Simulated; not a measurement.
**Geometry relaxation, with input and output: MoWSe4 (part 1 of 2)**

MoWSe4 (Pmm2, 6 atoms in the cell), computed with DFT PBE, scalar-relativistic, plane waves, PAW, no spin polarisation.

The structure was made by a generator, so it may or may not be a known phase.

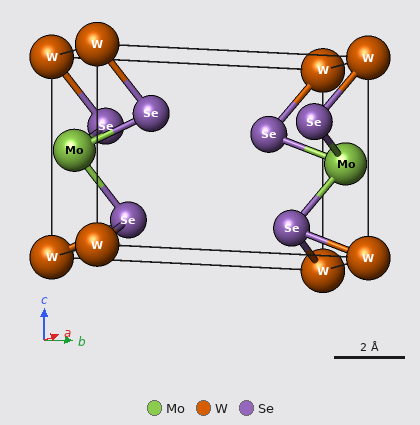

*The input geometry (ball-and-stick view of the cell of the calculation, seen at an oblique angle). An atom can appear more than once, as a periodic image.*

**Input file**
```yaml
crystal:
  lattice:
    - [3.3541400269, 0.0, 0.0]
    - [0.0, 8.4781882841, 0.0]
    - [0.0, 0.0, 5.8091695217]
  atoms:
    - { symbol: Mo, position: [0.5, 0.0, 0.5009306288] }
    - { symbol: W, position: [0.0, 0.0, 0.9990169407] }
    - { symbol: Se, position: [0.0, 0.1992678327, 0.6665810153] }
    - { symbol: Se, position: [0.5, 0.1991050813, 0.1667782] }
    - { symbol: Se, position: [0.0, 0.8007321673, 0.6665810153] }
    - { symbol: Se, position: [0.5, 0.8008949187, 0.1667782] }
basis:
  ecutwfc: 420
kpoints:
  mp_grid: { grid: [8, 4, 6] }
hamiltonian:
  xc: pbe
scf:
  occupations: { method: gaussian, width: 0.02 }
output:
  forces: true
  stress: true
  eigenvalues: true
relax:
  adjacent_minimum: "off"
  f_tol: 0.01
  max_steps: 30
  cell: { stress_tol: 0.1, fix: [volume] }
```

Run on 4 threads of Intel Xeon (Granite Rapids), 192 GiB of memory available, shared host.

Launched with:
```bash
dft run input.yaml --threads 4 --pin off --max-ram 8192MiB --backend cpu --events-out ev --progress --plain --runs-dir out
```

**What the program printed**
```
Engine: dft, x86_64-unknown-linux-gnu
Pseudopotentials: kind: paw
Pseudopotential: Mo, paw, valence charge 14, recommended cutoff 420 eV (normal), Mo.paw
Pseudopotential: W, paw, valence charge 14, recommended cutoff 420 eV (normal), W.paw
Pseudopotential: Se, paw, valence charge 16, recommended cutoff 420 eV (normal), Se.paw
Functional definition: PBE
  parameter kappa = 0.804
  parameter beta = 0.06672455060314922
  exchange = pbe_x(kappa = kappa, mu = beta*pi^2/3)
  correlation = pbe_c(beta = beta)
Crystal: 6 atoms, lattice volume = 165.196 Å³
Basis set: ecut = 420 eV, 3229 PW (Γ), exchange–correlation on 48×120×80 points (8 copies of the dense FFT grid, shifted against one another)
Bands: 56, of which v1, the nominal top of the filled ones, is band 46 counted from 1 (45 counted from 0)
Symmetry: 4 space group operations
Space group: Pmm2 (ITA 25), of the structure as read, at distance tolerance 5.5e-5 Å
k-points: 60 of 192 (time reversal used)
Non-local potential: Mo, projectors of the file, l = 0: 3, l = 1: 2, l = 2: 2, l = 3: 1
Non-local potential: W, projectors of the file, l = 0: 3, l = 1: 2, l = 2: 2, l = 3: 1
Non-local potential: Se, projectors of the file, l = 0: 2, l = 1: 2, l = 2: 3, l = 3: 1
PAW form: soft (Blöchl's): semilocal exchange-correlation on the pseudo side does not see the compensation charge
PAW one-centre angular grid: Mo, 590 points (default); XC on 64 Gauss nodes
PAW one-centre angular grid: W, 590 points (default); XC on 64 Gauss nodes
PAW one-centre angular grid: Se, 590 points (default); XC on 64 Gauss nodes
Initial density: superposition of atomic densities (neutral atoms: chi_scale 0, normalization atom), corrected by the library's trained network
Initial wavefunctions: pseudopotential atomic-orbital guess
Functional: x = pbe(κ = 0.804, μ = 0.2195149727645171), c = pbe(β = 0.06672455060314922)
SCF iter   1: F=—  HF=-37220.854381 eV  |F-HF|=—  |Δ(HF+E_count)|=         —  Δρ=4.65e-3  dr2=3.12e-2  ethr=1.77e-3  ⟨swp⟩=7.0  Hψ=12410  notcnv=0  defer=2
preconditioner: auto → Resta (q_TF=auto, 2.475 Å⁻¹)  ε∞=5.3  [insulator: Δε(μ)=1.488 eV  Ē_g=8.347 eV  σ=0.020 eV  W_gap=1.00  n_scr=48 (ndim 8)  ℏωp=17.3 eV  f_vac=0.278  D(μ)=0.00/eV (n_scr^D=0)  ε∞_Penn≈5.3]
SCF iter   2: F=—  HF=-37220.862305 eV  |F-HF|=—  |Δ(HF+E_count)|=   7.92e-3  Δρ=3.21e-3  dr2=2.46e-2  ethr=3.39e-5  ⟨swp⟩=2.1  Hψ=5529  notcnv=0  defer=108
SCF iter   3: F=—  HF=-37220.861790 eV  |F-HF|=—  |Δ(HF+E_count)|=   5.15e-4  Δρ=1.94e-3  dr2=3.24e-3  ethr=2.67e-5  ⟨swp⟩=2.0  Hψ=3959  notcnv=0  defer=108
SCF iter   4: F=—  HF=-37220.864287 eV  |F-HF|=—  |Δ(HF+E_count)|=   2.50e-3  Δρ=4.66e-4  dr2=2.25e-4  ethr=3.53e-6  ⟨swp⟩=2.0  Hψ=4584  notcnv=0  defer=108
SCF iter   5: F=—  HF=-37220.864489 eV  |F-HF|=—  |Δ(HF+E_count)|=   2.01e-4  Δρ=1.14e-4  dr2=3.77e-5  ethr=2.45e-7  ⟨swp⟩=2.0  Hψ=4341  notcnv=0  defer=108
SCF iter   6: F=—  HF=-37220.864482 eV  |F-HF|=—  |Δ(HF+E_count)|=   7.04e-6  Δρ=4.21e-5  dr2=8.87e-6  ethr=4.10e-8  ⟨swp⟩=2.0  Hψ=4085  notcnv=0  defer=108
SCF iter   7: F=—  HF=-37220.864487 eV  |F-HF|=—  |Δ(HF+E_count)|=   5.00e-6  Δρ=1.77e-5  dr2=1.68e-6  ethr=9.64e-9  ⟨swp⟩=2.1  Hψ=4169  notcnv=0  defer=108
SCF iter   8: F=—  HF=-37220.864487 eV  |F-HF|=—  |Δ(HF+E_count)|=   4.27e-7  Δρ=9.07e-6  dr2=2.69e-7  ethr=1.83e-9  ⟨swp⟩=2.0  Hψ=5892  notcnv=0  defer=108
SCF iter   9: F=-37220.864487 eV  HF=-37220.864487 eV  |F-HF|=4.23e-8  |Δ(HF+E_count)|=   1.86e-7  Δρ=2.84e-6  dr2=1.92e-8  ethr=1.09e-10  ⟨swp⟩=10.8  Hψ=14294  notcnv=0
SCF 1 converged in 9 iterations: F = -37220.864487 eV  dr2 = 1.92e-8
  greatest PAW one-centre occupation: 1.000 electrons in one spin orbital (limit 2), on the Se atom at site 5 (counted from 0), in its partial waves of l = 2
relax step   1: F+E_penalty+E_count = -37220.86448716 eV  Δ(F+E_penalty+E_count) = +0.000e0 eV  max|allowed force component| = 4.357e-1 eV/Å  Δτ_max = 0.0000 Å  P = -2.634 GPa  Ω = 165.196 Å³  fix = [volume]  reactions: volume -2.634 GPa  (9 SCF iters, dr2 threshold 1.00e-7 eV, accepted)
Basis set: ecut = 420 eV, 3269 PW (Γ), exchange–correlation on 48×120×80 points (8 copies of the dense FFT grid, shifted against one another)
Initial density: handed on by an earlier stage of this run
Initial wavefunctions: those handed on with the density
iter 1 solved again at ethr=7.19e-5 eV; its pass at ethr=3.10e-3 eV (dr2=6.61e-2 eV) is discarded
SCF iter   1: F=—  HF=-37220.869909 eV  |F-HF|=—  |Δ(HF+E_count)|=         —  Δρ=5.80e-3  dr2=6.68e-2  ethr=7.19e-5  ⟨swp⟩=2.5  Hψ=16134  notcnv=0
preconditioner: auto → Resta (q_TF=auto, 2.475 Å⁻¹)  ε∞=5.1  [insulator: Δε(μ)=1.496 eV  Ē_g=8.608 eV  σ=0.020 eV  W_gap=1.00  n_scr=48 (ndim 8)  ℏωp=17.3 eV  f_vac=0.301  D(μ)=0.00/eV (n_scr^D=0)  ε∞_Penn≈5.1]
SCF iter   2: F=—  HF=-37220.858576 eV  |F-HF|=—  |Δ(HF+E_count)|=   1.13e-2  Δρ=2.68e-3  dr2=1.32e-2  ethr=7.19e-5  ⟨swp⟩=2.3  Hψ=4660  notcnv=0
SCF iter   3: F=—  HF=-37220.857048 eV  |F-HF|=—  |Δ(HF+E_count)|=   1.53e-3  Δρ=1.47e-3  dr2=4.02e-3  ethr=1.44e-5  ⟨swp⟩=2.0  Hψ=4653  notcnv=0
SCF iter   4: F=—  HF=-37220.856879 eV  |F-HF|=—  |Δ(HF+E_count)|=   1.70e-4  Δρ=7.41e-4  dr2=2.34e-3  ethr=4.37e-6  ⟨swp⟩=2.1  Hψ=4998  notcnv=0
SCF iter   5: F=—  HF=-37220.856688 eV  |F-HF|=—  |Δ(HF+E_count)|=   1.91e-4  Δρ=3.29e-4  dr2=3.96e-4  ethr=2.54e-6  ⟨swp⟩=1.8  Hψ=3547  notcnv=0
SCF iter   6: F=—  HF=-37220.856669 eV  |F-HF|=—  |Δ(HF+E_count)|=   1.92e-5  Δρ=9.31e-5  dr2=5.61e-5  ethr=4.31e-7  ⟨swp⟩=1.7  Hψ=3887  notcnv=0
SCF iter   7: F=—  HF=-37220.856652 eV  |F-HF|=—  |Δ(HF+E_count)|=   1.63e-5  Δρ=4.54e-5  dr2=1.53e-5  ethr=6.10e-8  ⟨swp⟩=2.0  Hψ=5784  notcnv=0
SCF iter   8: F=-37220.856649 eV  HF=-37220.856649 eV  |F-HF|=5.14e-8  |Δ(HF+E_count)|=   3.52e-6  Δρ=1.32e-5  dr2=5.56e-7  ethr=6.52e-10  ⟨swp⟩=5.8  Hψ=15675  notcnv=0
SCF 2 converged in 8 iterations: F = -37220.856649 eV  dr2 = 5.56e-7
relax step   2: F+E_penalty+E_count = -37220.85664900 eV  Δ(F+E_penalty+E_count) = +7.838e-3 eV  max|allowed force component| = 6.707e-1 eV/Å  Δτ_max = 0.0849 Å  P = +2.218 GPa  Ω = 165.196 Å³  energy of the carried Pulay correction = -3.067e-18 eV  fix = [volume]  (8 SCF iters, dr2 threshold 6.00e-7 eV, rejected (line search))
Basis set: ecut = 420 eV, 3253 PW (Γ), exchange–correlation on 48×120×80 points (8 copies of the dense FFT grid, shifted against one another)
iter 1 solved again at ethr=2.66e-5 eV; its pass at ethr=3.10e-3 eV (dr2=2.44e-2 eV) is discarded
SCF iter   1: F=—  HF=-37220.903995 eV  |F-HF|=—  |Δ(HF+E_count)|=         —  Δρ=3.43e-3  dr2=2.19e-2  ethr=2.66e-5  ⟨swp⟩=2.2  Hψ=13978  notcnv=0
preconditioner: auto → Resta (q_TF=auto, 2.475 Å⁻¹)  ε∞=5.2  [insulator: Δε(μ)=1.519 eV  Ē_g=8.486 eV  σ=0.020 eV  W_gap=1.00  n_scr=48 (ndim 8)  ℏωp=17.3 eV  f_vac=0.286  D(μ)=0.00/eV (n_scr^D=0)  ε∞_Penn≈5.2]
SCF iter   2: F=—  HF=-37220.900091 eV  |F-HF|=—  |Δ(HF+E_count)|=   3.90e-3  Δρ=1.58e-3  dr2=4.87e-3  ethr=2.38e-5  ⟨swp⟩=2.0  Hψ=4716  notcnv=0
SCF iter   3: F=—  HF=-37220.899506 eV  |F-HF|=—  |Δ(HF+E_count)|=   5.85e-4  Δρ=8.71e-4  dr2=1.47e-3  ethr=5.29e-6  ⟨swp⟩=2.0  Hψ=4726  notcnv=0
SCF iter   4: F=—  HF=-37220.899374 eV  |F-HF|=—  |Δ(HF+E_count)|=   1.32e-4  Δρ=3.43e-4  dr2=4.56e-4  ethr=1.60e-6  ⟨swp⟩=2.0  Hψ=4790  notcnv=0
SCF iter   5: F=—  HF=-37220.899356 eV  |F-HF|=—  |Δ(HF+E_count)|=   1.82e-5  Δρ=2.46e-4  dr2=2.65e-4  ethr=4.95e-7  ⟨swp⟩=2.0  Hψ=3881  notcnv=0
SCF iter   6: F=—  HF=-37220.899333 eV  |F-HF|=—  |Δ(HF+E_count)|=   2.30e-5  Δρ=8.05e-5  dr2=3.57e-5  ethr=2.88e-7  ⟨swp⟩=1.0  Hψ=3360  notcnv=0
SCF iter   7: F=—  HF=-37220.899344 eV  |F-HF|=—  |Δ(HF+E_count)|=   1.07e-5  Δρ=3.22e-5  dr2=8.23e-6  ethr=3.88e-8  ⟨swp⟩=2.9  Hψ=6226  notcnv=0
SCF iter   8: F=—  HF=-37220.899345 eV  |F-HF|=—  |Δ(HF+E_count)|=   1.66e-6  Δρ=8.23e-6  dr2=3.53e-7  ethr=8.94e-9  ⟨swp⟩=2.0  Hψ=4134  notcnv=0
SCF iter   9: F=—  HF=-37220.899346 eV  |F-HF|=—  |Δ(HF+E_count)|=   1.51e-7  Δρ=3.02e-6  dr2=2.83e-8  ethr=3.83e-10  ⟨swp⟩=2.4  Hψ=5593  notcnv=0
SCF iter  10: F=—  HF=-37220.899346 eV  |F-HF|=—  |Δ(HF+E_count)|=   1.02e-8  Δρ=1.56e-6  dr2=6.63e-9  ethr=3.08e-11  ⟨swp⟩=2.0  Hψ=6000  notcnv=0
SCF iter  11: F=—  HF=-37220.899346 eV  |F-HF|=—  |Δ(HF+E_count)|=   4.20e-9  Δρ=4.47e-7  dr2=6.99e-10  ethr=7.21e-12  ⟨swp⟩=2.0  Hψ=6002  notcnv=0
SCF iter  12: F=-37220.899346 eV  HF=-37220.899346 eV  |F-HF|=1.46e-11  |Δ(HF+E_count)|=  5.02e-10  Δρ=2.38e-7  dr2=2.03e-10  ethr=1.00e-12  ⟨swp⟩=5.1  Hψ=11369  notcnv=0
SCF 3 converged in 12 iterations: F = -37220.899346 eV  dr2 = 2.03e-10
relax step   3: F+E_penalty+E_count = -37220.89934561 eV  Δ(F+E_penalty+E_count) = -3.486e-2 eV  max|allowed force component| = 8.341e-2 eV/Å  Δτ_max = 0.0341 Å  P = -0.800 GPa  Ω = 165.196 Å³  energy of the carried Pulay correction = -2.147e-17 eV  fix = [volume]  reactions: volume -0.800 GPa  (12 SCF iters, accepted)
Basis set: ecut = 420 eV, 3277 PW (Γ), exchange–correlation on 48×120×80 points (8 copies of the dense FFT grid, shifted against one another)
iter 1 solved again at ethr=5.01e-6 eV; its pass at ethr=3.10e-3 eV (dr2=4.61e-3 eV) is discarded
SCF iter   1: F=—  HF=-37220.903741 eV  |F-HF|=—  |Δ(HF+E_count)|=         —  Δρ=1.47e-3  dr2=5.98e-3  ethr=5.01e-6  ⟨swp⟩=2.5  Hψ=16487  notcnv=0
preconditioner: auto → Resta (q_TF=auto, 2.475 Å⁻¹)  ε∞=5.1  [insulator: Δε(μ)=1.550 eV  Ē_g=8.513 eV  σ=0.020 eV  W_gap=1.00  n_scr=48 (ndim 8)  ℏωp=17.3 eV  f_vac=0.294  D(μ)=0.00/eV (n_scr^D=0)  ε∞_Penn≈5.1]
SCF iter   2: F=—  HF=-37220.902968 eV  |F-HF|=—  |Δ(HF+E_count)|=   7.73e-4  Δρ=7.41e-4  dr2=9.38e-4  ethr=5.01e-6  ⟨swp⟩=2.0  Hψ=4576  notcnv=0
SCF iter   3: F=—  HF=-37220.902862 eV  |F-HF|=—  |Δ(HF+E_count)|=   1.06e-4  Δρ=4.02e-4  dr2=2.67e-4  ethr=1.02e-6  ⟨swp⟩=2.0  Hψ=3800  notcnv=0
SCF iter   4: F=—  HF=-37220.902924 eV  |F-HF|=—  |Δ(HF+E_count)|=   6.23e-5  Δρ=2.91e-4  dr2=3.08e-4  ethr=2.90e-7  ⟨swp⟩=2.0  Hψ=4311  notcnv=0
SCF iter   5: F=—  HF=-37220.902898 eV  |F-HF|=—  |Δ(HF+E_count)|=   2.59e-5  Δρ=9.06e-5  dr2=1.97e-5  ethr=2.90e-7  ⟨swp⟩=1.1  Hψ=3363  notcnv=0
SCF iter   6: F=—  HF=-37220.902897 eV  |F-HF|=—  |Δ(HF+E_count)|=   1.09e-6  Δρ=3.23e-5  dr2=4.10e-6  ethr=2.14e-8  ⟨swp⟩=2.0  Hψ=5993  notcnv=0
SCF iter   7: F=—  HF=-37220.902897 eV  |F-HF|=—  |Δ(HF+E_count)|=   6.91e-8  Δρ=1.19e-5  dr2=8.59e-7  ethr=4.46e-9  ⟨swp⟩=2.0  Hψ=4023  notcnv=0
SCF iter   8: F=-37220.902897 eV  HF=-37220.902897 eV  |F-HF|=1.55e-8  |Δ(HF+E_count)|=   6.35e-8  Δρ=3.44e-6  dr2=5.02e-8  ethr=4.73e-10  ⟨swp⟩=6.6  Hψ=13739  notcnv=0
SCF 4 converged in 8 iterations: F = -37220.902897 eV  dr2 = 5.02e-8
  greatest PAW one-centre occupation: 1.000 electrons in one spin orbital (limit 2), on the Se atom at site 4 (counted from 0), in its partial waves of l = 2
relax step   4: F+E_penalty+E_count = -37220.90289693 eV  Δ(F+E_penalty+E_count) = -3.551e-3 eV  max|allowed force component| = 1.244e-2 eV/Å  Δτ_max = 0.0175 Å  P = +0.067 GPa  Ω = 165.196 Å³  energy of the carried Pulay correction = -1.227e-17 eV  fix = [volume]  reactions: volume +0.067 GPa  (8 SCF iters, dr2 threshold 4.35e-7 eV, accepted)
iter 1 solved again at ethr=3.19e-7 eV; its pass at ethr=3.10e-3 eV (dr2=2.93e-4 eV) is discarded
SCF iter   1: F=—  HF=-37220.903205 eV  |F-HF|=—  |Δ(HF+E_count)|=         —  Δρ=2.87e-4  dr2=2.57e-4  ethr=3.19e-7  ⟨swp⟩=3.0  Hψ=15390  notcnv=0
preconditioner: auto → Resta (q_TF=auto, 2.475 Å⁻¹)  ε∞=5.1  [insulator: Δε(μ)=1.535 eV  Ē_g=8.515 eV  σ=0.020 eV  W_gap=1.00  n_scr=48 (ndim 8)  ℏωp=17.3 eV  f_vac=0.293  D(μ)=0.00/eV (n_scr^D=0)  ε∞_Penn≈5.1]
SCF iter   2: F=—  HF=-37220.903173 eV  |F-HF|=—  |Δ(HF+E_count)|=   3.25e-5  Δρ=1.55e-4  dr2=4.01e-5  ethr=2.79e-7  ⟨swp⟩=2.0  Hψ=3992  notcnv=0
SCF iter   3: F=—  HF=-37220.903204 eV  |F-HF|=—  |Δ(HF+E_count)|=   3.11e-5  Δρ=7.81e-5  dr2=1.30e-5  ethr=4.36e-8  ⟨swp⟩=2.0  Hψ=4194  notcnv=0
SCF iter   4: F=—  HF=-37220.903203 eV  |F-HF|=—  |Δ(HF+E_count)|=   1.14e-6  Δρ=2.07e-5  dr2=1.24e-6  ethr=1.41e-8  ⟨swp⟩=2.0  Hψ=4215  notcnv=0
SCF iter   5: F=—  HF=-37220.903203 eV  |F-HF|=—  |Δ(HF+E_count)|=   1.46e-7  Δρ=1.85e-5  dr2=1.41e-6  ethr=1.35e-9  ⟨swp⟩=2.0  Hψ=4016  notcnv=0
SCF iter   6: F=—  HF=-37220.903203 eV  |F-HF|=—  |Δ(HF+E_count)|=   8.34e-8  Δρ=4.70e-6  dr2=8.49e-8  ethr=1.35e-9  ⟨swp⟩=1.8  Hψ=3521  notcnv=0
SCF iter   7: F=-37220.903203 eV  HF=-37220.903203 eV  |F-HF|=5.68e-10  |Δ(HF+E_count)|=   7.71e-9  Δρ=1.67e-6  dr2=1.60e-8  ethr=8.52e-11  ⟨swp⟩=4.3  Hψ=11646  notcnv=0
SCF 5 converged in 7 iterations: F = -37220.903203 eV  dr2 = 1.60e-8
relax step   5: F+E_penalty+E_count = -37220.90320272 eV  Δ(F+E_penalty+E_count) = -3.058e-4 eV  max|allowed force component| = 2.505e-2 eV/Å  Δτ_max = 0.0026 Å  P = -0.034 GPa  Ω = 165.196 Å³  energy of the carried Pulay correction = -9.202e-18 eV  fix = [volume]  reactions: volume -0.034 GPa  (7 SCF iters, dr2 threshold 7.84e-8 eV, accepted)
iter 1 solved again at ethr=1.31e-8 eV; its pass at ethr=3.10e-3 eV (dr2=1.21e-5 eV) is discarded
SCF iter   1: F=—  HF=-37220.903206 eV  |F-HF|=—  |Δ(HF+E_count)|=         —  Δρ=8.41e-5  dr2=1.53e-5  ethr=1.31e-8  ⟨swp⟩=3.0  Hψ=14998  notcnv=0
preconditioner: auto → Resta (q_TF=auto, 2.475 Å⁻¹)  ε∞=5.1  [insulator: Δε(μ)=1.538 eV  Ē_g=8.513 eV  σ=0.020 eV  W_gap=1.00  n_scr=48 (ndim 8)  ℏωp=17.3 eV  f_vac=0.293  D(μ)=0.00/eV (n_scr^D=0)  ε∞_Penn≈5.1]
SCF iter   2: F=—  HF=-37220.903244 eV  |F-HF|=—  |Δ(HF+E_count)|=   3.81e-5  Δρ=4.44e-5  dr2=3.64e-6  ethr=1.31e-8  ⟨swp⟩=2.0  Hψ=4178  notcnv=0
SCF iter   3: F=—  HF=-37220.903244 eV  |F-HF|=—  |Δ(HF+E_count)|=   4.47e-7  Δρ=2.65e-5  dr2=2.92e-6  ethr=3.95e-9  ⟨swp⟩=2.0  Hψ=4620  notcnv=0
SCF iter   4: F=—  HF=-37220.903244 eV  |F-HF|=—  |Δ(HF+E_count)|=   3.18e-7  Δρ=8.77e-6  dr2=2.25e-7  ethr=3.17e-9  ⟨swp⟩=2.0  Hψ=3540  notcnv=0
SCF iter   5: F=—  HF=-37220.903244 eV  |F-HF|=—  |Δ(HF+E_count)|=   8.82e-9  Δρ=3.98e-6  dr2=4.25e-8  ethr=2.45e-10  ⟨swp⟩=1.9  Hψ=3520  notcnv=0
SCF iter   6: F=-37220.903244 eV  HF=-37220.903244 eV  |F-HF|=8.80e-10  |Δ(HF+E_count)|=   1.99e-9  Δρ=1.05e-6  dr2=3.91e-9  ethr=4.26e-11  ⟨swp⟩=4.0  Hψ=10494  notcnv=0
SCF 6 converged in 6 iterations: F = -37220.903244 eV  dr2 = 3.91e-9
relax step   6: F+E_penalty+E_count = -37220.90324355 eV  Δ(F+E_penalty+E_count) = -4.083e-5 eV  max|allowed force component| = 4.975e-3 eV/Å  Δτ_max = 0.0015 Å  P = -0.048 GPa  Ω = 165.196 Å³  energy of the carried Pulay correction = -1.227e-17 eV  fix = [volume]  reactions: volume -0.048 GPa  (6 SCF iters, dr2 threshold 3.92e-8 eV, accepted)
Initial wavefunctions: pseudopotential atomic-orbital guess (no wavefunctions were taken with the density)
iter 1 solved again at ethr=1.07e-7 eV; its pass at ethr=3.10e-3 eV (dr2=9.80e-5 eV) is discarded
```

Cost: the PBE fixed-volume relaxation behind this (6 atoms in its input) took 52 s on 4 threads of Intel Xeon 6975P-C (Granite Rapids). The machine was shared with other jobs. The program was a development build.
